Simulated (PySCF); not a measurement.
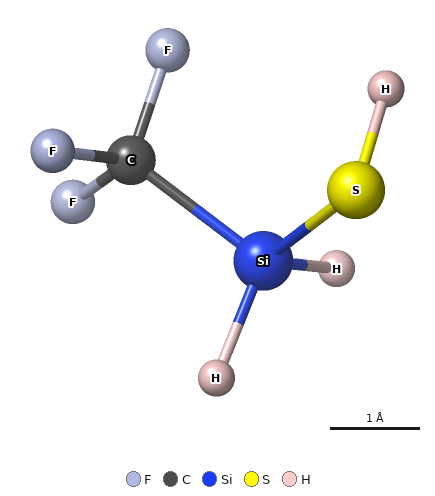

Fig. 1: The input geometry (ball-and-stick view, seen at a tilt). Bond lengths as drawn: C–F 1.34 Å, C–Si 1.93 Å, H–S 1.35 Å, H–Si 1.49 Å and S–Si 2.13 Å.

# CH₃F₃SSi: X-ray absorption calculation

CH₃F₃SSi, SMILES FC(F)(F)[SiH2]S, computed with core-valence-separated TDA BHandHLYP/aug-pcX-1 H:pcseg-1 Si:def2-SVPD S:def2-SVPD, K edges, non-relativistic, gas phase (PySCF 2.14.0).

The geometry comes from this level: PBE0-D3(BJ)/def2-SVP. It belongs to a series of runs on one base structure; here: H on Si replaced by CF3.

Input file
```
{"job": {"kind": "xas", "xc": "BHandHLYP", "basis": {"default": "aug-pcX-1", "H": "pcseg-1", "Si": "def2-SVPD", "S": "def2-SVPD"}}, "charge": 0, "multiplicity": 1}
F     -1.340485     0.230450     1.513532
C     -1.133101     0.020504     0.210288
F     -2.040904    -0.876920    -0.202577
F     -1.394564     1.173803    -0.429458
Si     0.661175    -0.589002    -0.172751
S      2.076212     0.876454     0.449926
H      0.918528    -1.810192     0.632723
H      0.694300    -0.864297    -1.635728
H      1.616104     1.824091    -0.397655
```

The first line tells a small driver script what to run in PySCF; the rest is the geometry in Å.

Launched with:
```bash
OMP_NUM_THREADS=1 python <driver script> task.json out
```

The program's output
```
coarse grid: 9456 points
cycle   1  E = -1026.5751760071  dE =  6.864e-01  |g| = 8.571e-01  |ddm| = 2.900e+00
cycle   2  E = -1026.5544228530  dE =  2.075e-02  |g| = 1.009e+00  |ddm| = 1.117e+00
cycle   3  E = -1026.7115405585  dE = -1.571e-01  |g| = 4.183e-02  |ddm| = 5.586e-01
cycle   4  E = -1026.7119144934  dE = -3.739e-04  |g| = 2.097e-02  |ddm| = 6.919e-02
cycle   5  E = -1026.7120116946  dE = -9.720e-05  |g| = 3.682e-03  |ddm| = 2.560e-02
cycle   6  E = -1026.7120156479  dE = -3.953e-06  |g| = 7.747e-04  |ddm| = 6.635e-03
final grid: 85808 points
cycle   7  E = -1026.7641148029  dE = -6.514e-05  |g| = 3.208e-03  |ddm| = 1.464e-02
cycle   8  E = -1026.7641147811  dE =  2.171e-08  |g| = 2.833e-03  |ddm| = 2.953e-03
cycle   9  E = -1026.7641157975  dE = -1.016e-06  |g| = 3.699e-04  |ddm| = 1.404e-03
cycle  10  E = -1026.7641158158  dE = -1.831e-08  |g| = 7.800e-05  |ddm| = 2.592e-04
cycle  11  E = -1026.7641158173  dE = -1.522e-09  |g| = 9.981e-06  |ddm| = 1.015e-04
cycle  12  E = -1026.7641158174  dE = -2.728e-11  |g| = 4.613e-06  |ddm| = 1.562e-05
```

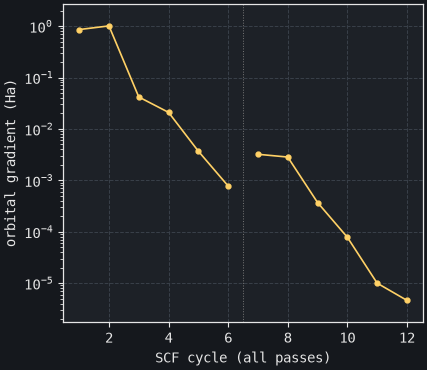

Fig. 2: Convergence of the self-consistent field: orbital gradient against the SCF cycle. The dotted line marks the change from a coarse to the final integration grid. The first 6 cycles use a coarse grid, the final grid takes over at cycle 7, and the field converges after 12 cycles in all.

```
converged SCF energy = -1026.7641158174

C K edge
   eV          f      from atoms
  290.858   0.06522   C1
  291.080   0.07266   C1
  291.714   0.05659   C1
  292.993   0.00112   C1
  293.235   0.01964   C1
  293.808   0.00529   C1
  294.101   0.00713   C1
  294.470   0.01578   C1

F K edge
   eV          f      from atoms
  686.509   0.02228   F2
  686.616   0.02301   F3
  686.835   0.02692   F0
  687.634   0.00501   F0
  687.771   0.01000   F3
  687.839   0.01057   F3
  687.851   0.01042   F2
  687.929   0.00741   F0
  688.009   0.00972   F2
  688.329   0.00827   F2
  688.381   0.00521   F3
  688.484   0.00336   F0
  688.571   0.00286   F3
  688.632   0.00191   F0
  688.814   0.00121   F2
  688.859   0.00612   F2
```

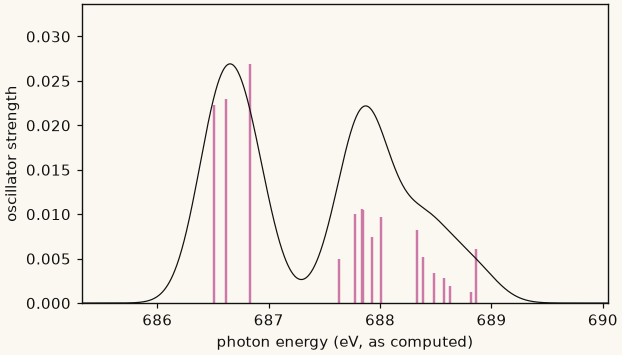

Fig. 3: Core excitations at the F K edge, with a Gaussian envelope of 0.5 eV full width. The first lies at 686.51 eV, the strongest at 686.84 eV (f = 0.027).

Summary

- outcome: converged
- total energy: −1026.764116 hartree
- HOMO: −9.16 eV
- LUMO: 0.25 eV
- dipole moment: 1.87 D
- hardware: 1 CPU thread, shared host
- wall time: 23 s
- peak memory: 0.77 GiB

Hardware: one thread of Arm Neoverse N1. The machine was shared with other jobs.
